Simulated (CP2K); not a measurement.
# Core excitations of guanidine at the N K edge

The N K edge of one free molecule of guanidine (CH₅N₃), computed by linear-response time-dependent DFT in CP2K (PBE with 45 % exact exchange, aug-cc-pVDZ basis) at a relaxed geometry; the core level is corrected by the GW2X method. Each line is drawn as a Gaussian of 0.5 eV full width. Dashed lines mark the ionisation thresholds.

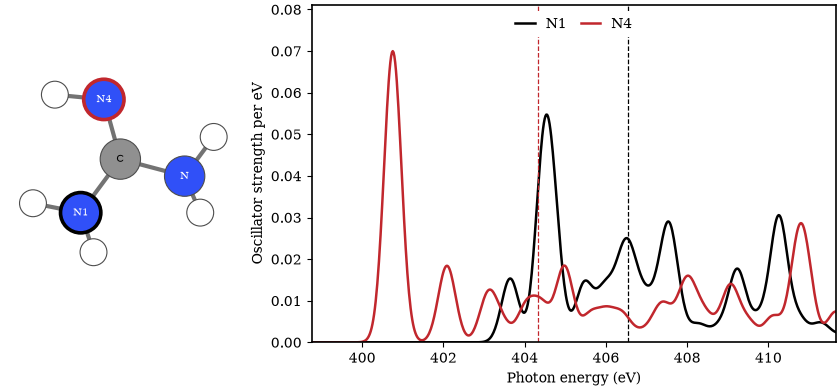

The first maxima lie at 400.8 eV for N4 (bonded to C and H) and 403.6 eV, a weak one, for N1 (bonded to C and two H). The level of N1 is the deepest: its ionisation energy, 406.6 eV, exceeds that of N4 by 2.2 eV. N1 stands for two atoms with the same bonds; the curves are for one atom. N 1s lines computed in this way usually lie within about 1 eV of measured ones; vibrations are left out. Lines above the threshold stand for a continuum and depend on the basis set.

Cost of the run (CP2K, core-level spectrum, PBEh(45%), all-electron, CH5N3, 9 atoms, basis aug-cc-pVDZ): 16 s of wall time on 2 threads of Arm Neoverse V2, shared host.
